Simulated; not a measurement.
## Single-point calculation, with input and output: CH$_{2}$FNOSi (charge +1)

The run: single-point calculation of CH$_{2}$FNOSi, charge +1, multiplicity 2. Method and program: B2PLYP/def2-SVP, UKS.

The geometry was optimised with PBE0/def2-SVP.

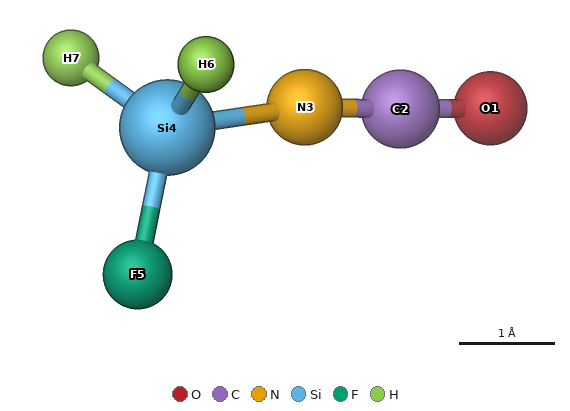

The structure as given in the input (ball-and-stick view, seen at a tilt; atoms are numbered from 1 in the order of the input). Bond lengths as drawn: C–N 1.22 Å, C–O 1.15 Å, F–Si 1.59 Å, H–Si 1.50 Å and N–Si 1.76 Å.

**Input file**
```yaml
crystal:
  periodic: [false, false, false]
  atoms:
    - {symbol: O, position_ang: [-0.523711, -2.947210, -0.456649]}
    - {symbol: C, position_ang: [-0.302656, -1.838711, -0.246091]}
    - {symbol: N, position_ang: [-0.055614, -0.665780, 0.001716]}
    - {symbol: Si, position_ang: [0.196424, 1.070276, 0.145112]}
    - {symbol: F, position_ang: [-0.421749, 1.804605, -1.117497]}
    - {symbol: H, position_ang: [-0.521752, 1.369306, 1.422787]}
    - {symbol: H, position_ang: [1.690257, 1.139613, 0.205022]}
basis:
  gaussian:
    orbitals: def2-SVP
total_charge: 1
magnetization:
  spin_polarized: true
  initial_magnetization: 1
hamiltonian:
  xc: {name: B2PLYP}
correlation:
  frozen_orbitals: {C: 1, F: 1, H: 0, "N": 1, O: 1, Si: 5}
```

Launched with:
```bash
dft run input.yaml --threads 1 --pin off --max-ram 3480MiB --events-out events.jsonl --progress --plain --runs-dir runs
```

**What the program printed**
```
Functional definition: B2PLYP
  name "B2PLYP"
  parameter a = 0.53
  parameter c = 0.27
  exchange = (1 - a)*b88_x + a*exact_x
  correlation = (1 - c)*lyp_c + c*(mp2_os + mp2_ss)
810 factors; integrals over basis functions are off by at most 1.2e-3 eV
mean field evaluation 1: about -15157.3404 eV, gradient 5.1e1 eV
mean field evaluation 2: about -15157.4119 eV, gradient 5.1e1 eV
mean field evaluation 4: about -15167.8426 eV, gradient 9.0e0 eV
mean field evaluation 8: about -15168.4056 eV, gradient 5.2e-1 eV
mean field evaluation 16: about -15168.4265 eV, gradient 1.3e-2 eV
mean field evaluation 32: about -15168.4266 eV, gradient 5.5e-5 eV
mean field evaluation 64: about -15168.3929 eV, gradient 6.1e-1 eV
mean field -15168.42655167 eV, -557.4293942452 hartree, gradient 6.1e-6 eV, S^2 0.793621; 4 other end points of the search recorded, 0 dependent functions left out
9 core orbitals not correlated: weight in the atoms' cores, before any rotation towards them, 1.000 or more for the frozen orbitals, at most 0.000 for the correlated occupied ones
reference -15168.42667946 eV, -557.4293989413 hartree; 14, 13 occupied and 61, 62 virtual orbitals, 810 factors
second order -23.87261931 eV of doubles, -0.00000000 eV of singles
Total energy: -15174.87228668 eV, -557.6662706374 hartree
```

**Summary**

- outcome: converged
- total energy: −557.666271 hartree
- SCF energy: −557.429399 hartree
- basis functions: 84
- ⟨S²⟩: 0.794
- SCF solution under orbital rotations: stable
- hardware: 1 thread of Arm Neoverse V2, 128 GiB of memory available, shared host
- wall time: 14 s
- peak memory: 0.24 GiB
